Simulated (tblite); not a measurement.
Frequency calculation, with input and output: C4H7N2 (charge +1)

- system: C4H7N2, charge +1
- method: GFN2-xTB harmonic vibrations, gas phase (tblite 0.8.0)

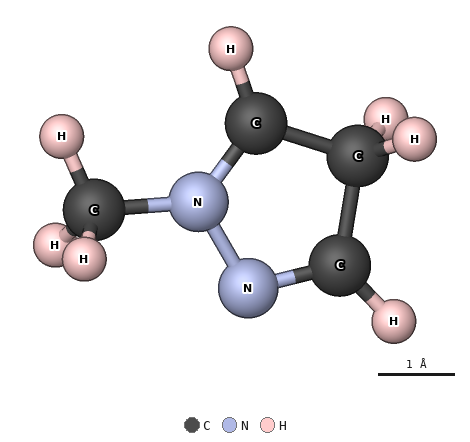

**Figure 1.** The structure (ball-and-stick view, seen at a tilt). Bond lengths as drawn: C–C 1.47 to 1.49 Å, C–H 1.07 to 1.10 Å, C–N 1.28 to 1.43 Å and N–N 1.37 Å.

Input file
```
{"job": {"kind": "ir", "xc": "GFN2-xTB", "basis": "xTB"}, "charge": 1, "multiplicity": 1}
C      1.845661     0.158547     0.104046
N      0.422244     0.070245     0.061591
C     -0.351045    -0.948041     0.270458
C     -1.743961    -0.506024     0.103981
C     -1.517199     0.925089    -0.229064
N     -0.271264     1.208368    -0.240887
H      2.138984     0.877484     0.871958
H      2.207546     0.543711    -0.851180
H      2.291154    -0.811383     0.311071
H      0.004529    -1.931708     0.519817
H     -2.284627    -1.052064    -0.677707
H     -2.263941     1.667410    -0.439944
H     -2.354186    -0.644352     1.004482
```

The first line tells a small driver script what to run in tblite; the rest is the geometry in Å.

Machine: 1 CPU thread, shared host.

Run as:
```bash
OMP_NUM_THREADS=1 python <driver script> task.json out
```

Log
```
mode    cm-1     km/mol
  1      93.4      3.01
  2     238.2     17.73
  3     342.9      6.29
  4     363.3      9.93
  5     582.8      1.26
  6     677.1      1.15
  7     715.6     51.07
  8     781.5      0.21
  9     852.9      0.56
 10     892.3      0.45
 11     938.8     11.29
 12     968.0      0.07
 13     979.8     17.13
 14    1007.9     37.23
 15    1053.0     21.06
 16    1081.4      6.29
 17    1126.4     13.91
 18    1182.9     38.87
 19    1230.3     37.07
 20    1261.4     75.03
 21    1286.0     97.54
 22    1387.2     57.42
 23    1392.5     26.87
 24    1416.0     42.47
 25    1570.6     25.33
 26    1605.6     28.86
 27    2912.3     40.38
 28    2956.3     55.13
 29    3002.5      9.78
 30    3023.0     15.31
 31    3064.7      0.38
 32    3139.1     25.35
 33    3160.9     20.26
ZPE 276.854  H(298)-E 294.382  G(298)-E 201.091 kJ/mol  S 312.90 J/(mol K)
```

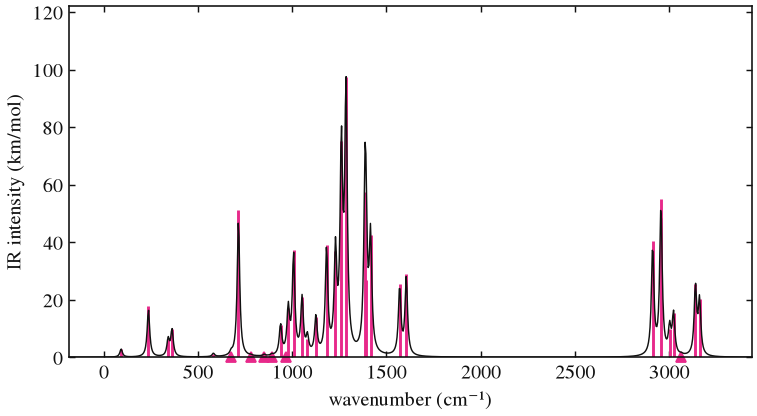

**Figure 2.** Harmonic infrared spectrum, unscaled: sticks (degenerate modes added up, dark ones marked on the axis) with a Lorentzian envelope of 16 cm⁻¹ full width, scaled to the tallest stick. 33 modes from 93 to 3161 cm⁻¹, none imaginary. The strongest line is at 1286 cm⁻¹ (98 km/mol).

Summary

```csv
quantity,value
outcome,converged
total energy,−476.5485 eV
zero-point energy,66.1700 kcal/mol
peak memory,0.32 GiB
```

Time and hardware: the GFN2-xTB harmonic vibrations run behind this (13 atoms in its input) took 0.3 s (wall time) on one thread of Arm Neoverse V1. The machine was shared with other jobs, which can slow a run.
